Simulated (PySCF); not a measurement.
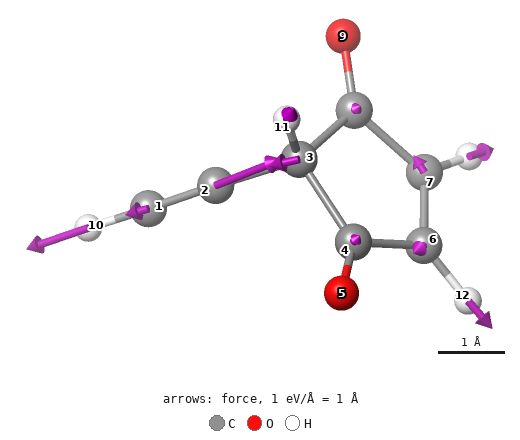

Starting geometry of C7H4O2 with the computed forces as purple arrows. The picture is a ball-and-stick view, seen at a tilt.

The start comes from GFN2-xTB.

Level of theory: PBE0-D3(BJ)/def2-SVP geometry optimisation, gas phase in PySCF. 

> Is this structure relaxed? If not, where do the atoms go?

It isn't relaxed: the largest force vector, on a C atom, is 1.24 eV/Å. The final displacements have little in common with the starting forces (cosine between the two patterns 0.02). Over 10 geometry steps the energy falls by 2.15 kcal/mol. An H atom moves most after the best rigid fit: 0.56 Å. Largest moves by element: H 0.56 Å, O 0.53 Å, C 0.37 Å. Near-neighbour distances that change, for instance: C–H 1.049 → 1.074 Å, C–H 1.077 → 1.092 Å, C–H 1.093 → 1.107 Å, C–C 1.197 → 1.209 Å. Among the angles between lasting bonds that change: C–C–C 109.0° → 115.2°, C–C–H 112.6° → 106.5°, C–C–H 112.5° → 106.7°. Among other motions, torsion angles change about C–C by about 25°, C–C by about 25°.

Time and hardware: the PBE0-D3(BJ)/def2-SVP geometry optimisation behind this (13 atoms in its input) took 2.7 min (wall time) on one thread (processor not recorded).
